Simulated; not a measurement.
Molecular dynamics, with input and output: Si2H6O (part 1 of 4)

- system: Si2H6O
- method: RKS CAM-B3LYP/cc-pVDZ

It belongs to a series of runs on one base structure; here: dynamics from the highest image of the converged band. Figures and captions count atoms from 1; the log counts them from 0 in places.

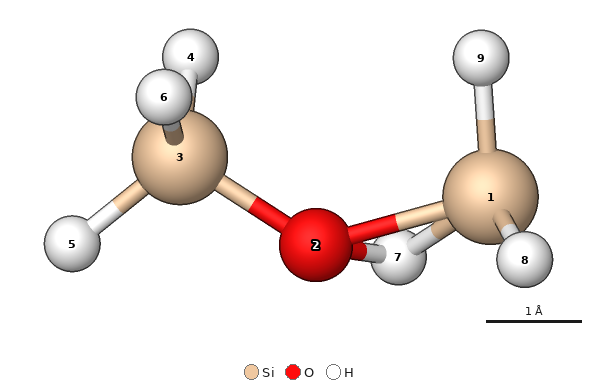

*The starting structure (ball-and-stick view, seen at a tilt; atoms are numbered from 1 in the order of the input).*

## Summary

| quantity | value |
| --- | --- |
| outcome | finished |
| mean temperature over the second half | 504 K |
| trajectory | 200 steps, 100 fs |
| ensemble | nve |
| temperature in the input | 300.0 K |
| time step | 0.5 fs |
| potential energy (last step) | −17897.8620 eV |
| mean-field energy (last step) | −17897.8620 eV |
| largest force (length of the vector) (last step) | 1.178 eV/Å |
| hardware | 2 threads of Arm Neoverse V1, 24 GiB of memory available, shared host |
| wall time | 5.7 min (CPU time 11 min) |
| peak memory | 0.18 GiB |

So short a trajectory is not equilibrated.

## Input
```yaml
crystal:
  periodic: [false, false, false]
  atoms:
    - { symbol: Si, position_ang: [0.229644, 0.074396, -0.512259] }
    - { symbol: O, position_ang: [0.613779, 0.006877, 1.370712] }
    - { symbol: Si, position_ang: [-0.314248, -0.542534, 2.693792] }
    - { symbol: H, position_ang: [-0.711063, -1.963574, 2.474905] }
    - { symbol: H, position_ang: [0.519005, -0.430083, 3.922331] }
    - { symbol: H, position_ang: [-1.525952, 0.320635, 2.782039] }
    - { symbol: H, position_ang: [1.242724, -0.677677, 0.529117] }
    - { symbol: H, position_ang: [0.211992, 1.548327, -0.807166] }
    - { symbol: H, position_ang: [-1.224279, -0.317067, -0.577171] }
basis:
  gaussian: { orbitals: cc-pVDZ }
hamiltonian:
  xc: cam_b3lyp
md:
  timestep: 0.5
  n_steps: 200
  ensemble: nve
  temperature: 300.0
  initial_velocities: maxwell_boltzmann
  seed: 11558
```

Command:
```bash
dft run input.yaml --threads 2 --pin off --max-ram 3072MiB --backend cpu --events-out ev --progress --plain --runs-dir out
```

## The program's output
```
Engine: dft, aarch64-unknown-linux-gnu
Functional definition: CAM-B3LYP
  parameter alpha = 0.19
  parameter beta = 0.46
  parameter omega = 0.33/bohr
  parameter ac = 0.81
  exchange = (1 - alpha - beta)*b88_x + beta*b88_x_sr(omega) + alpha*exact_x + beta*exact_x_lr(omega)
  correlation = (1 - ac)*vwn5_c + ac*lyp_c
868 factors; integrals over basis functions are off by at most 4.7e-4 eV
306 factors; integrals over basis functions are off by at most 1.4e-6 eV
mean field evaluation 1: about -17894.0681 eV, gradient 4.4e1 eV
mean field evaluation 2: about -17886.6641 eV, gradient 7.6e1 eV
mean field evaluation 4: about -17897.4890 eV, gradient 1.0e0 eV
mean field evaluation 8: about -17897.4912 eV, gradient 1.6e-2 eV
mean field -17897.49118240 eV, -657.7206695979 hartree, gradient 3.9e-5 eV, S^2 0.000000; 0 other end points of the search recorded, 0 dependent functions left out
the calculation of the forces begins
reference -17897.49131615 eV, -657.7206745133 hartree; 21, 21 occupied and 59, 59 virtual orbitals, 868 factors
md step     0: t =     0.00 fs  T =   300.0 K  F+E_penalty+E_count = -17897.49118240 eV  E_kin = 0.271446 eV  conserved = -17897.21973640 eV  (23 SCF iters)
these checks for a lower state are left out or cut short: starts, cluster_reference, orbital_swaps, neighbouring_geometries, increment
868 factors; integrals over basis functions are off by at most 4.7e-4 eV
306 factors; integrals over basis functions are off by at most 1.4e-6 eV
mean field evaluation 16: about -17897.4904 eV, gradient 1.5e-3 eV
mean field -17897.48926158 eV, -657.7205990093 hartree, gradient 2.2e-5 eV, S^2 0.000000; 0 other end points of the search recorded, 0 dependent functions left out
the calculation of the forces begins
reference -17897.48939520 eV, -657.7206039197 hartree; 21, 21 occupied and 59, 59 virtual orbitals, 868 factors
md step     1: t =     0.50 fs  T =   297.9 K  F+E_penalty+E_count = -17897.48926158 eV  E_kin = 0.269538 eV  conserved = -17897.21972395 eV  (24 SCF iters)
[... from here on the SCF iterations and repeated set-up lines of each step are left out, up to the last step ...]
md step     2: t =     1.00 fs  T =   291.7 K  F+E_penalty+E_count = -17897.48367428 eV  E_kin = 0.263980 eV  conserved = -17897.21969428 eV  (25 SCF iters)
md step     3: t =     1.50 fs  T =   282.1 K  F+E_penalty+E_count = -17897.47487608 eV  E_kin = 0.255225 eV  conserved = -17897.21965146 eV  (25 SCF iters)
md step     4: t =     2.00 fs  T =   269.6 K  F+E_penalty+E_count = -17897.46353196 eV  E_kin = 0.243931 eV  conserved = -17897.21960113 eV  (25 SCF iters)
md step     5: t =     2.50 fs  T =   255.2 K  F+E_penalty+E_count = -17897.45042685 eV  E_kin = 0.230877 eV  conserved = -17897.21955008 eV  (24 SCF iters)
md step     6: t =     3.00 fs  T =   239.7 K  F+E_penalty+E_count = -17897.43636139 eV  E_kin = 0.216857 eV  conserved = -17897.21950473 eV  (25 SCF iters)
md step     7: t =     3.50 fs  T =   223.9 K  F+E_penalty+E_count = -17897.42205235 eV  E_kin = 0.202582 eV  conserved = -17897.21947000 eV  (24 SCF iters)
md step     8: t =     4.00 fs  T =   208.4 K  F+E_penalty+E_count = -17897.40805611 eV  E_kin = 0.188608 eV  conserved = -17897.21944837 eV  (25 SCF iters)
md step     9: t =     4.50 fs  T =   193.7 K  F+E_penalty+E_count = -17897.39472940 eV  E_kin = 0.175290 eV  conserved = -17897.21943945 eV  (24 SCF iters)
md step    10: t =     5.00 fs  T =   179.9 K  F+E_penalty+E_count = -17897.38223426 eV  E_kin = 0.162794 eV  conserved = -17897.21944018 eV  (23 SCF iters)
md step    11: t =     5.50 fs  T =   167.0 K  F+E_penalty+E_count = -17897.37058426 eV  E_kin = 0.151139 eV  conserved = -17897.21944562 eV  (23 SCF iters)
md step    12: t =     6.00 fs  T =   155.0 K  F+E_penalty+E_count = -17897.35972071 eV  E_kin = 0.140271 eV  conserved = -17897.21945008 eV  (23 SCF iters)
md step    13: t =     6.50 fs  T =   143.8 K  F+E_penalty+E_count = -17897.34960189 eV  E_kin = 0.130154 eV  conserved = -17897.21944755 eV  (23 SCF iters)
md step    14: t =     7.00 fs  T =   133.6 K  F+E_penalty+E_count = -17897.34029067 eV  E_kin = 0.120857 eV  conserved = -17897.21943412 eV  (23 SCF iters)
md step    15: t =     7.50 fs  T =   124.5 K  F+E_penalty+E_count = -17897.33202122 eV  E_kin = 0.112614 eV  conserved = -17897.21940711 eV  (24 SCF iters)
md step    16: t =     8.00 fs  T =   117.0 K  F+E_penalty+E_count = -17897.32524107 eV  E_kin = 0.105875 eV  conserved = -17897.21936587 eV  (25 SCF iters)
md step    17: t =     8.50 fs  T =   112.0 K  F+E_penalty+E_count = -17897.32062285 eV  E_kin = 0.101312 eV  conserved = -17897.21931130 eV  (25 SCF iters)
md step    18: t =     9.00 fs  T =   110.3 K  F+E_penalty+E_count = -17897.31904954 eV  E_kin = 0.099804 eV  conserved = -17897.21924596 eV  (26 SCF iters)
md step    19: t =     9.50 fs  T =   113.2 K  F+E_penalty+E_count = -17897.32157662 eV  E_kin = 0.102403 eV  conserved = -17897.21917364 eV  (24 SCF iters)
md step    20: t =    10.00 fs  T =   121.9 K  F+E_penalty+E_count = -17897.32937461 eV  E_kin = 0.110275 eV  conserved = -17897.21909965 eV  (25 SCF iters)
md step    21: t =    10.50 fs  T =   137.7 K  F+E_penalty+E_count = -17897.34364852 eV  E_kin = 0.124616 eV  conserved = -17897.21903205 eV  (26 SCF iters)
md step    22: t =    11.00 fs  T =   161.9 K  F+E_penalty+E_count = -17897.36551908 eV  E_kin = 0.146535 eV  conserved = -17897.21898378 eV  (25 SCF iters)
md step    23: t =    11.50 fs  T =   195.5 K  F+E_penalty+E_count = -17897.39583494 eV  E_kin = 0.176859 eV  conserved = -17897.21897615 eV  (24 SCF iters)
md step    24: t =    12.00 fs  T =   238.5 K  F+E_penalty+E_count = -17897.43486943 eV  E_kin = 0.215827 eV  conserved = -17897.21904245 eV  (25 SCF iters)
md step    25: t =    12.50 fs  T =   290.3 K  F+E_penalty+E_count = -17897.48185734 eV  E_kin = 0.262630 eV  conserved = -17897.21922774 eV  (25 SCF iters)
md step    26: t =    13.00 fs  T =   347.9 K  F+E_penalty+E_count = -17897.53439159 eV  E_kin = 0.314816 eV  conserved = -17897.21957527 eV  (24 SCF iters)
md step    27: t =    13.50 fs  T =   406.5 K  F+E_penalty+E_count = -17897.58790192 eV  E_kin = 0.367818 eV  conserved = -17897.22008430 eV  (25 SCF iters)
md step    28: t =    14.00 fs  T =   458.9 K  F+E_penalty+E_count = -17897.63584236 eV  E_kin = 0.415208 eV  conserved = -17897.22063461 eV  (25 SCF iters)
md step    29: t =    14.50 fs  T =   498.1 K  F+E_penalty+E_count = -17897.67163151 eV  E_kin = 0.450707 eV  conserved = -17897.22092461 eV  (25 SCF iters)
md step    30: t =    15.00 fs  T =   522.2 K  F+E_penalty+E_count = -17897.69302639 eV  E_kin = 0.472456 eV  conserved = -17897.22057040 eV  (24 SCF iters)
md step    31: t =    15.50 fs  T =   539.0 K  F+E_penalty+E_count = -17897.70716942 eV  E_kin = 0.487661 eV  conserved = -17897.21950809 eV  (25 SCF iters)
md step    32: t =    16.00 fs  T =   566.0 K  F+E_penalty+E_count = -17897.73058652 eV  E_kin = 0.512168 eV  conserved = -17897.21841898 eV  (25 SCF iters)
md step    33: t =    16.50 fs  T =   619.6 K  F+E_penalty+E_count = -17897.77898406 eV  E_kin = 0.560616 eV  conserved = -17897.21836848 eV  (24 SCF iters)
md step    34: t =    17.00 fs  T =   699.6 K  F+E_penalty+E_count = -17897.85265951 eV  E_kin = 0.633027 eV  conserved = -17897.21963241 eV  (25 SCF iters)
md step    35: t =    17.50 fs  T =   786.8 K  F+E_penalty+E_count = -17897.93317259 eV  E_kin = 0.711884 eV  conserved = -17897.22128811 eV  (25 SCF iters)
md step    36: t =    18.00 fs  T =   855.5 K  F+E_penalty+E_count = -17897.99635220 eV  E_kin = 0.774111 eV  conserved = -17897.22224095 eV  (25 SCF iters)
md step    37: t =    18.50 fs  T =   890.6 K  F+E_penalty+E_count = -17898.02801086 eV  E_kin = 0.805845 eV  conserved = -17897.22216551 eV  (25 SCF iters)
md step    38: t =    19.00 fs  T =   892.8 K  F+E_penalty+E_count = -17898.02922551 eV  E_kin = 0.807823 eV  conserved = -17897.22140207 eV  (25 SCF iters)
md step    39: t =    19.50 fs  T =   874.6 K  F+E_penalty+E_count = -17898.01181285 eV  E_kin = 0.791380 eV  conserved = -17897.22043287 eV  (25 SCF iters)
md step    40: t =    20.00 fs  T =   852.7 K  F+E_penalty+E_count = -17897.99115863 eV  E_kin = 0.771569 eV  conserved = -17897.21958951 eV  (25 SCF iters)
md step    41: t =    20.50 fs  T =   842.1 K  F+E_penalty+E_count = -17897.98093522 eV  E_kin = 0.761906 eV  conserved = -17897.21902923 eV  (25 SCF iters)
md step    42: t =    21.00 fs  T =   852.7 K  F+E_penalty+E_count = -17897.99038697 eV  E_kin = 0.771580 eV  conserved = -17897.21880690 eV  (24 SCF iters)
md step    43: t =    21.50 fs  T =   888.9 K  F+E_penalty+E_count = -17898.02325591 eV  E_kin = 0.804317 eV  conserved = -17897.21893891 eV  (26 SCF iters)
md step    44: t =    22.00 fs  T =   948.2 K  F+E_penalty+E_count = -17898.07742220 eV  E_kin = 0.857994 eV  conserved = -17897.21942831 eV  (26 SCF iters)
md step    45: t =    22.50 fs  T =  1021.9 K  F+E_penalty+E_count = -17898.14488584 eV  E_kin = 0.924640 eV  conserved = -17897.22024549 eV  (25 SCF iters)
md step    46: t =    23.00 fs  T =  1095.4 K  F+E_penalty+E_count = -17898.21240256 eV  E_kin = 0.991146 eV  conserved = -17897.22125684 eV  (25 SCF iters)
md step    47: t =    23.50 fs  T =  1151.3 K  F+E_penalty+E_count = -17898.26383518 eV  E_kin = 1.041714 eV  conserved = -17897.22212073 eV  (24 SCF iters)
md step    48: t =    24.00 fs  T =  1175.2 K  F+E_penalty+E_count = -17898.28562574 eV  E_kin = 1.063359 eV  conserved = -17897.22226708 eV  (24 SCF iters)
md step    49: t =    24.50 fs  T =  1164.9 K  F+E_penalty+E_count = -17898.27526781 eV  E_kin = 1.054050 eV  conserved = -17897.22121772 eV  (24 SCF iters)
md step    50: t =    25.00 fs  T =  1136.6 K  F+E_penalty+E_count = -17898.24768568 eV  E_kin = 1.028378 eV  conserved = -17897.21930785 eV  (24 SCF iters)
md step    51: t =    25.50 fs  T =  1118.1 K  F+E_penalty+E_count = -17898.22964811 eV  E_kin = 1.011685 eV  conserved = -17897.21796292 eV  (24 SCF iters)
md step    52: t =    26.00 fs  T =  1128.7 K  F+E_penalty+E_count = -17898.23970924 eV  E_kin = 1.021271 eV  conserved = -17897.21843808 eV  (24 SCF iters)
md step    53: t =    26.50 fs  T =  1161.6 K  F+E_penalty+E_count = -17898.27128594 eV  E_kin = 1.051017 eV  conserved = -17897.22026859 eV  (24 SCF iters)
md step    54: t =    27.00 fs  T =  1190.4 K  F+E_penalty+E_count = -17898.29892503 eV  E_kin = 1.077059 eV  conserved = -17897.22186650 eV  (26 SCF iters)
md step    55: t =    27.50 fs  T =  1191.2 K  F+E_penalty+E_count = -17898.30010688 eV  E_kin = 1.077828 eV  conserved = -17897.22227925 eV  (26 SCF iters)
md step    56: t =    28.00 fs  T =  1157.8 K  F+E_penalty+E_count = -17898.26922548 eV  E_kin = 1.047558 eV  conserved = -17897.22166704 eV  (26 SCF iters)
md step    57: t =    28.50 fs  T =  1100.1 K  F+E_penalty+E_count = -17898.21606156 eV  E_kin = 0.995427 eV  conserved = -17897.22063432 eV  (25 SCF iters)
md step    58: t =    29.00 fs  T =  1036.1 K  F+E_penalty+E_count = -17898.15714393 eV  E_kin = 0.937482 eV  conserved = -17897.21966173 eV  (26 SCF iters)
md step    59: t =    29.50 fs  T =   982.9 K  F+E_penalty+E_count = -17898.10831326 eV  E_kin = 0.889331 eV  conserved = -17897.21898244 eV  (26 SCF iters)
md step    60: t =    30.00 fs  T =   952.8 K  F+E_penalty+E_count = -17898.08080011 eV  E_kin = 0.862129 eV  conserved = -17897.21867088 eV  (25 SCF iters)
md step    61: t =    30.50 fs  T =   951.6 K  F+E_penalty+E_count = -17898.07978933 eV  E_kin = 0.861047 eV  conserved = -17897.21874259 eV  (26 SCF iters)
md step    62: t =    31.00 fs  T =   977.9 K  F+E_penalty+E_count = -17898.10404523 eV  E_kin = 0.884844 eV  conserved = -17897.21920149 eV  (26 SCF iters)
md step    63: t =    31.50 fs  T =  1023.3 K  F+E_penalty+E_count = -17898.14588792 eV  E_kin = 0.925861 eV  conserved = -17897.22002648 eV  (26 SCF iters)
md step    64: t =    32.00 fs  T =  1072.7 K  F+E_penalty+E_count = -17898.19173439 eV  E_kin = 0.970640 eV  conserved = -17897.22109438 eV  (25 SCF iters)
md step    65: t =    32.50 fs  T =  1107.7 K  F+E_penalty+E_count = -17898.22435276 eV  E_kin = 1.002294 eV  conserved = -17897.22205892 eV  (24 SCF iters)
md step    66: t =    33.00 fs  T =  1112.0 K  F+E_penalty+E_count = -17898.22848613 eV  E_kin = 1.006179 eV  conserved = -17897.22230745 eV  (24 SCF iters)
md step    67: t =    33.50 fs  T =  1081.7 K  F+E_penalty+E_count = -17898.20004277 eV  E_kin = 0.978765 eV  conserved = -17897.22127738 eV  (24 SCF iters)
md step    68: t =    34.00 fs  T =  1032.8 K  F+E_penalty+E_count = -17898.15370731 eV  E_kin = 0.934458 eV  conserved = -17897.21924972 eV  (24 SCF iters)
md step    69: t =    34.50 fs  T =   995.0 K  F+E_penalty+E_count = -17898.11800105 eV  E_kin = 0.900264 eV  conserved = -17897.21773708 eV  (24 SCF iters)
md step    70: t =    35.00 fs  T =   989.9 K  F+E_penalty+E_count = -17898.11388634 eV  E_kin = 0.895723 eV  conserved = -17897.21816304 eV  (24 SCF iters)
md step    71: t =    35.50 fs  T =  1011.7 K  F+E_penalty+E_count = -17898.13551522 eV  E_kin = 0.915429 eV  conserved = -17897.22008638 eV  (24 SCF iters)
md step    72: t =    36.00 fs  T =  1032.6 K  F+E_penalty+E_count = -17898.15612769 eV  E_kin = 0.934340 eV  conserved = -17897.22178798 eV  (25 SCF iters)
md step    73: t =    36.50 fs  T =  1027.1 K  F+E_penalty+E_count = -17898.15161387 eV  E_kin = 0.929385 eV  conserved = -17897.22222905 eV  (25 SCF iters)
md step    74: t =    37.00 fs  T =   988.3 K  F+E_penalty+E_count = -17898.11579751 eV  E_kin = 0.894209 eV  conserved = -17897.22158883 eV  (25 SCF iters)
md step    75: t =    37.50 fs  T =   926.4 K  F+E_penalty+E_count = -17898.05875574 eV  E_kin = 0.838235 eV  conserved = -17897.22052101 eV  (26 SCF iters)
md step    76: t =    38.00 fs  T =   859.8 K  F+E_penalty+E_count = -17897.99749576 eV  E_kin = 0.777963 eV  conserved = -17897.21953266 eV  (26 SCF iters)
md step    77: t =    38.50 fs  T =   805.9 K  F+E_penalty+E_count = -17897.94809692 eV  E_kin = 0.729237 eV  conserved = -17897.21885957 eV  (26 SCF iters)
md step    78: t =    39.00 fs  T =   777.1 K  F+E_penalty+E_count = -17897.92171529 eV  E_kin = 0.703147 eV  conserved = -17897.21856821 eV  (26 SCF iters)
md step    79: t =    39.50 fs  T =   778.7 K  F+E_penalty+E_count = -17897.92325200 eV  E_kin = 0.704588 eV  conserved = -17897.21866405 eV  (26 SCF iters)
md step    80: t =    40.00 fs  T =   809.0 K  F+E_penalty+E_count = -17897.95113008 eV  E_kin = 0.731988 eV  conserved = -17897.21914162 eV  (25 SCF iters)
md step    81: t =    40.50 fs  T =   859.2 K  F+E_penalty+E_count = -17897.99741838 eV  E_kin = 0.777446 eV  conserved = -17897.21997224 eV  (26 SCF iters)
md step    82: t =    41.00 fs  T =   914.5 K  F+E_penalty+E_count = -17898.04848193 eV  E_kin = 0.827449 eV  conserved = -17897.22103315 eV  (26 SCF iters)
md step    83: t =    41.50 fs  T =   956.2 K  F+E_penalty+E_count = -17898.08721232 eV  E_kin = 0.865214 eV  conserved = -17897.22199853 eV  (25 SCF iters)
md step    84: t =    42.00 fs  T =   968.2 K  F+E_penalty+E_count = -17898.09833408 eV  E_kin = 0.876035 eV  conserved = -17897.22229958 eV  (25 SCF iters)
md step    85: t =    42.50 fs  T =   945.6 K  F+E_penalty+E_count = -17898.07696636 eV  E_kin = 0.855559 eV  conserved = -17897.22140777 eV  (25 SCF iters)
md step    86: t =    43.00 fs  T =   902.2 K  F+E_penalty+E_count = -17898.03584867 eV  E_kin = 0.816307 eV  conserved = -17897.21954125 eV  (25 SCF iters)
md step    87: t =    43.50 fs  T =   865.8 K  F+E_penalty+E_count = -17898.00139471 eV  E_kin = 0.783350 eV  conserved = -17897.21804438 eV  (25 SCF iters)
md step    88: t =    44.00 fs  T =   857.9 K  F+E_penalty+E_count = -17897.99454851 eV  E_kin = 0.776274 eV  conserved = -17897.21827449 eV  (25 SCF iters)
md step    89: t =    44.50 fs  T =   875.6 K  F+E_penalty+E_count = -17898.01225769 eV  E_kin = 0.792293 eV  conserved = -17897.21996485 eV  (25 SCF iters)
md step    90: t =    45.00 fs  T =   894.5 K  F+E_penalty+E_count = -17898.03094775 eV  E_kin = 0.809361 eV  conserved = -17897.22158632 eV  (25 SCF iters)
md step    91: t =    45.50 fs  T =   890.1 K  F+E_penalty+E_count = -17898.02744062 eV  E_kin = 0.805341 eV  conserved = -17897.22209985 eV  (25 SCF iters)
md step    92: t =    46.00 fs  T =   853.9 K  F+E_penalty+E_count = -17897.99416081 eV  E_kin = 0.772581 eV  conserved = -17897.22157977 eV  (25 SCF iters)
md step    93: t =    46.50 fs  T =   793.9 K  F+E_penalty+E_count = -17897.93896988 eV  E_kin = 0.718365 eV  conserved = -17897.22060465 eV  (25 SCF iters)
md step    94: t =    47.00 fs  T =   726.5 K  F+E_penalty+E_count = -17897.87704686 eV  E_kin = 0.657384 eV  conserved = -17897.21966265 eV  (26 SCF iters)
md step    95: t =    47.50 fs  T =   668.0 K  F+E_penalty+E_count = -17897.82341941 eV  E_kin = 0.604423 eV  conserved = -17897.21899651 eV  (25 SCF iters)
md step    96: t =    48.00 fs  T =   630.2 K  F+E_penalty+E_count = -17897.78892075 eV  E_kin = 0.570240 eV  conserved = -17897.21868086 eV  (25 SCF iters)
md step    97: t =    48.50 fs  T =   618.9 K  F+E_penalty+E_count = -17897.77874825 eV  E_kin = 0.560025 eV  conserved = -17897.21872336 eV  (26 SCF iters)
md step    98: t =    49.00 fs  T =   633.4 K  F+E_penalty+E_count = -17897.79220407 eV  E_kin = 0.573086 eV  conserved = -17897.21911840 eV  (26 SCF iters)
md step    99: t =    49.50 fs  T =   666.4 K  F+E_penalty+E_count = -17897.82280189 eV  E_kin = 0.602952 eV  conserved = -17897.21984951 eV  (27 SCF iters)
md step   100: t =    50.00 fs  T =   705.0 K  F+E_penalty+E_count = -17897.85871572 eV  E_kin = 0.637877 eV  conserved = -17897.22083843 eV  (25 SCF iters)
md step   101: t =    50.50 fs  T =   732.2 K  F+E_penalty+E_count = -17897.88434787 eV  E_kin = 0.662501 eV  conserved = -17897.22184675 eV  (25 SCF iters)
md step   102: t =    51.00 fs  T =   731.7 K  F+E_penalty+E_count = -17897.88441403 eV  E_kin = 0.662021 eV  conserved = -17897.22239339 eV  (25 SCF iters)
```
